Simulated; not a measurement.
# H on a two-dimensional sheet of Ta₂N of the M2X type: a line through an energy map

One line of a two-coordinate grid on H on a two-dimensional sheet of Ta₂N of the M2X type (3 atoms of substrate and one adsorbate in a 1 × 1 cell): position of H4 along the long diagonal of the hexagonal surface cell, from above Ta1 is varied, at height of H4 above the plane of Ta1 = 2.57 Å.

Program: an electronic-structure code. Level of theory: DFT PBE+D3(BJ), scalar-relativistic, plane waves, PAW. These are calculated values, not measurements.

28 further runs of the same task are left out: 1 that didn't finish, 27 set aside as unsound or not needed.

## 1. The starting structure

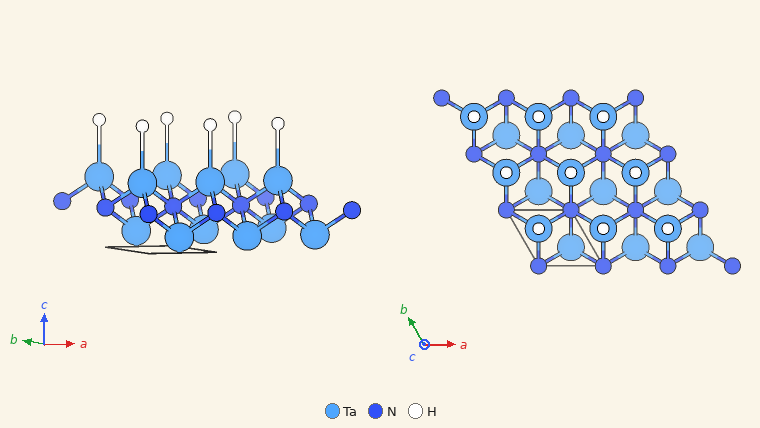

The starting structure, seen from the side (left, normal up) and from above (right) (tantalum blue, nitrogen blue, hydrogen white; 3×3 surface cells (two deep in side views), with atoms on the cell's edges repeated; the outline under the slab is one cell, and the vacuum is left out).

Coordinates:

```cif
data_structure
_symmetry_space_group_name_H-M 'P3m1'
_symmetry_Int_Tables_number 156
_cell_length_a 3.0709
_cell_length_b 3.0709
_cell_length_c 19.3570
_cell_angle_alpha 90.000
_cell_angle_beta 90.000
_cell_angle_gamma 120.000
_cell_volume 158.08
loop_
_atom_site_label
_atom_site_type_symbol
_atom_site_symmetry_multiplicity
_atom_site_Wyckoff_symbol
_atom_site_fract_x
_atom_site_fract_y
_atom_site_fract_z
_atom_site_occupancy
Ta1 Ta 1 b 0.33333 0.66667 0.32841 1
Ta2 Ta 1 c 0.66667 0.33333 0.20664 1
N1 N 1 a 0.00000 0.00000 0.26753 1
H1 H 1 b 0.33333 0.66667 0.46118 1
```

This is the geometry of the first run shown, built on a cell relaxed beforehand with the same method.

## 2. What is varied

Atoms count from 1 in the order of the input.

H is moved along a line over the surface and along the normal, above a rigid substrate.

First coordinate, position of H4 along the long diagonal of the hexagonal surface cell, from above Ta1: 9 values from 0.00 to 4.73 Å, periodic. Second coordinate, height of H4 above the plane of Ta1: 8 values from 0.51 to 3.77 Å.

Nothing else is relaxed. Points are written as (first, second).

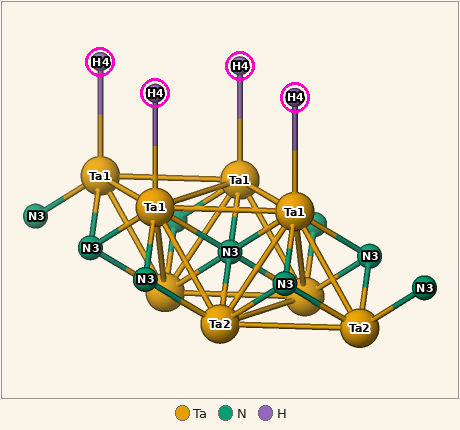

The geometry at (0.00 Å, 2.57 Å). Rings mark the moved atoms.

## 3. Point (0.00 Å, 2.57 Å)

The cell repeats along c, and a dipole correction in the vacuum removes the field between the copies.

Input file input.yaml:

```yaml
crystal:
  lattice:
    - [3.0708588097, 0.0, 0.0]
    - [-1.5354294049, 2.6594417407, 0.0]
    - [0.0, 0.0, 19.3570194332]
  atoms:
    - { symbol: Ta, position: [0.3333333333, 0.6666666667, 0.328409002] }
    - { symbol: Ta, position: [0.6666666667, 0.3333333333, 0.206643384] }
    - { symbol: "N", position: [0.0, 0.0, 0.267526193] }
    - { symbol: H, position: [0.3333333333, 0.6666666667, 0.4611773762], spin: 1.0 }
basis:
  ecutwfc: 420
kpoints:
  mp_grid: { grid: [9, 9, 1] }
hamiltonian:
  xc: pbe
  pseudopotentials: { kind: paw, paw: { folder: soft_1 } }
  dispersion: d3bj
scf:
  occupations: { method: gaussian, width: 0.1 }
output:
  forces: true
  eigenvalues: true
  populations: true
magnetization:
  spin_polarized: true
efield:
  axis: 3
  dipole_correction: true
  ramp_width: 0.04
```

Run with:

```sh
$ dft run input.yaml --threads 1 --pin off --max-ram 3072MiB --backend cpu --events-out ev --progress --plain --runs-dir out
```

Standard output (excerpt; [...] marks lines left out):

```text
Warning: RAYON_NUM_THREADS=1 ignored (pool sized by the plan → 1); use --threads N
[...]
Pseudopotentials: kind: paw
Pseudopotential: Ta, paw, valence charge 13, recommended cutoff 420 eV (normal), <dir>
Pseudopotential: N, paw, valence charge 5, recommended cutoff 420 eV (normal), <dir>
Pseudopotential: H, paw, valence charge 1, recommended cutoff 420 eV (normal), <dir>
Functional definition: PBE
[...]
Crystal: 4 atoms, lattice volume = 158.084 Å³
Basis set: ecut = 420 eV, 3053 PW (Γ), exchange–correlation on 48×48×270 points (8 copies of the dense FFT grid, shifted against one another)
Bands: 21, of which v1, the nominal top of the filled ones, is band 16 counted from 1 (15 counted from 0)
Symmetry: 6 space group operations
k-points: 12 of 81 (time reversal used)
[...]
Starting moments: Σ|m| = 1 μB on 1 of 4 sites
[...]
SCF iter   1: F=—  HF=-20267.308698 eV  |F-HF|=—  |Δ(HF+E_count)|=         —  Δρ=3.14e-2 (↑3.10e-2 ↓3.14e-2)  dr2=1.21e1  dr2_m=1.10e-2  M=0.701 μB ∫|m|=0.852 μB  β_m=0.30  ethr=3.10e-3  p=0.000 e·Å  D=1.54e-6 V/Å  ΔV_dip=-0.00 eV  dr2_dipole=1.45e-2  V_vac-E_F(+/−)=6.48/6.48 eV  [...]
spin=Collinear: LDOS preconditioning applied to the charge; magnetization (m = ρ↑ − ρ↓) channel mixes plain (no charge-response kernel on spin).
[...]
SCF converged after 25 iterations
Magnetization: 0.4323 μB (16.2161 up, 15.7839 down)
Absolute magnetization: 0.5102 μB (∫|ρ↑−ρ↓|, with the PAW one-centre terms)
Spin contamination: 0.0658 ħ² per cell (⟨S²⟩ above its minimum at these occupations)
Per-site moments (μB) at R_I (Å): [(0.008765470999215602, 0.8781771809795351), (0.010064354160577042, 0.8781771809795351), (-0.009502292015925869, 0.8781771809795351), (0.36571418241874504, 1.0601249997953046)]
Free energy (F): -20265.121428 eV
[...]
E sigma→0 (E₀):  -20265.115338 eV
Entropy (-TS):   -0.012180 eV (-3.045 meV/atom)
Fermi energy:    1.065339 eV
Dipole field:    D = -0.067756 V/Å  (p = -0.059193 e·Å, saw-weighted, corrected)
Work function:   Φ+ = 6.1192 eV   Φ− = 4.8076 eV
Levels:          The Fermi level and band energies are counted from a zero that moves with the ramp; work functions are not
[...]
--- Forces (eV/Å), atoms counted from 1 ---
  atom   1  Ta    -0.00000000     0.00000000     1.65726174
  atom   2  Ta    -0.00000000    -0.00000000    -0.21106759
  atom   3  N      0.00000000     0.00000000     0.25978385
  atom   4  H      0.00000000     0.00000000    -1.70598974
[...]
--- Band table (eV; the first three rows and the last of 24) ---
[... band rows left out ...]
[...]
--- Löwdin populations: 4 sites ---
  site symbol       q [e]    m [muB]
     0     Ta     12.5182    -0.0041
     1     Ta     12.5797     0.0279
     2      N      5.5636    -0.0102
     3      H      1.0769     0.4161
  spilling = 0.008177 (of n_electrons = 32.000000)
```

Wall time 15 s (1 thread of Arm Neoverse V2, shared host); peak memory 0.38 GiB.

This gives work function 6.12 eV (top face), 4.81 eV (bottom face); dipole along +c -0.059 e·Å per cell.

## 4. The run at (0.59 Å, 2.57 Å)

Edit input.yaml of step 3 so:

```diff
@@ -9,3 +9,3 @@
     - { symbol: "N", position: [0.0, 0.0, 0.267526193] }
-    - { symbol: H, position: [0.3333333333, 0.6666666667, 0.4611773762], spin: 1.0 }
+    - { symbol: H, position: [0.4444444444, 0.5555555556, 0.4611773762], spin: 1.0 }
 basis:
```

Run with:

```sh
$ dft run input.yaml --threads 1 --pin off --max-ram 3072MiB --backend cpu --events-out ev --progress --plain --runs-dir out
```

Standard output (excerpt; [...] marks lines left out):

```text
Warning: RAYON_NUM_THREADS=1 ignored (pool sized by the plan → 1); use --threads N
[...]
Pseudopotentials: kind: paw
Pseudopotential: Ta, paw, valence charge 13, recommended cutoff 420 eV (normal), <dir>
Pseudopotential: N, paw, valence charge 5, recommended cutoff 420 eV (normal), <dir>
Pseudopotential: H, paw, valence charge 1, recommended cutoff 420 eV (normal), <dir>
Functional definition: PBE
[...]
Crystal: 4 atoms, lattice volume = 158.084 Å³
Basis set: ecut = 420 eV, 3053 PW (Γ), exchange–correlation on 48×48×270 points (8 copies of the dense FFT grid, shifted against one another)
Bands: 21, of which v1, the nominal top of the filled ones, is band 16 counted from 1 (15 counted from 0)
Symmetry: 2 space group operations
k-points: 25 of 81 (time reversal used)
[...]
Starting moments: Σ|m| = 1 μB on 1 of 4 sites
[...]
Free energy (F): -20265.100553 eV
[...]
E sigma→0 (E₀):  -20265.093210 eV
Entropy (-TS):   -0.014686 eV (-3.672 meV/atom)
Fermi energy:    1.109558 eV
Dipole field:    D = -0.065117 V/Å  (p = -0.056888 e·Å, saw-weighted, corrected)
Work function:   Φ+ = 6.0689 eV   Φ− = 4.8085 eV
Levels:          The Fermi level and band energies are counted from a zero that moves with the ramp; work functions are not
[...]
--- Forces (eV/Å), atoms counted from 1 ---
  atom   1  Ta     0.14469928    -0.08354217     1.83383278
  atom   2  Ta    -0.04388378     0.02533631    -0.25478227
  atom   3  N     -0.03772111     0.02177829     0.20323147
  atom   4  H     -0.06309454     0.03642765    -1.78227977
[...]
--- Band table (eV; the first three rows and the last of 50) ---
[... band rows left out ...]
[...]
--- Löwdin populations: 4 sites ---
  site symbol       q [e]    m [muB]
     0     Ta     12.5160    -0.0321
     1     Ta     12.5767     0.0315
     2      N      5.5614    -0.0098
     3      H      1.0891     0.3584
  spilling = 0.008022 (of n_electrons = 32.000000)
```

Wall time 27 s (1 thread of Arm Neoverse V2, shared host); peak memory 0.44 GiB.

This gives work function 6.07 eV (top face), 4.81 eV (bottom face); dipole along +c -0.057 e·Å per cell.

## 5. The run at (2.36 Å, 2.57 Å)

Edit input.yaml of step 4 so:

```diff
@@ -9,3 +9,3 @@
     - { symbol: "N", position: [0.0, 0.0, 0.267526193] }
-    - { symbol: H, position: [0.4444444444, 0.5555555556, 0.4611773762], spin: 1.0 }
+    - { symbol: H, position: [0.7777777778, 0.2222222222, 0.4611773762], spin: 1.0 }
 basis:
```

Run with:

```sh
$ dft run input.yaml --threads 1 --pin off --max-ram 3072MiB --backend cpu --events-out ev --progress --plain --runs-dir out
```

Standard output (excerpt; [...] marks lines left out):

```text
[...]
SCF converged after 19 iterations
Magnetization: 0.2504 μB (16.1252 up, 15.8748 down)
Absolute magnetization: 0.3542 μB (∫|ρ↑−ρ↓|, with the PAW one-centre terms)
Spin contamination: 0.0499 ħ² per cell (⟨S²⟩ above its minimum at these occupations)
Per-site moments (μB) at R_I (Å): [(0.005536465089182723, 0.8781771809198906), (0.008062065777647415, 0.8781771809198907), (-0.0011761685530365423, 0.8781771809198906), (0.22501520333570074, 1.2409162761451562)]
Free energy (F): -20265.044150 eV
[...]
E sigma→0 (E₀):  -20265.038270 eV
Entropy (-TS):   -0.011760 eV (-2.940 meV/atom)
Fermi energy:    1.248282 eV
Dipole field:    D = -0.051500 V/Å  (p = -0.044992 e·Å, saw-weighted, corrected)
Work function:   Φ+ = 5.8219 eV   Φ− = 4.8250 eV
Levels:          The Fermi level and band energies are counted from a zero that moves with the ramp; work functions are not
[...]
--- Forces (eV/Å), atoms counted from 1 ---
  atom   1  Ta    -0.11972402     0.06912269     1.93303839
  atom   2  Ta    -0.00488463     0.00282014    -0.36126605
  atom   3  N      0.02095612    -0.01209902     0.20769578
  atom   4  H      0.10364801    -0.05984120    -1.77946790
[...]
--- Band table (eV; the first three rows and the last of 50) ---
  k-point 0 ↑: bands = ["-67.4724", "-67.3332", "-34.4948", "-33.7890", "-33.6751", "-33.6512", "-33.4879", "-33.4870", "-16.3833", "-7.6392", "-5.4629", "-5.4583", "-2.5238", "-1.0983", "0.2843", "0.5541", "0.5562", "2.0089", "2.5305", "2.6252", "2.6287"]
[...]
--- Löwdin populations: 4 sites ---
  site symbol       q [e]    m [muB]
     0     Ta     12.5073    -0.0213
     1     Ta     12.5724     0.0234
     2      N      5.5611    -0.0040
     3      H      1.1050     0.2544
  spilling = 0.007943 (of n_electrons = 32.000000)
```

Run time: 26 s. Hardware: 1 thread of Arm Neoverse V2, shared host; peak memory 0.44 GiB.

This gives work function 5.82 eV (top face), 4.82 eV (bottom face); dipole along +c -0.045 e·Å per cell.

(Part 1 of 2 ends here.)
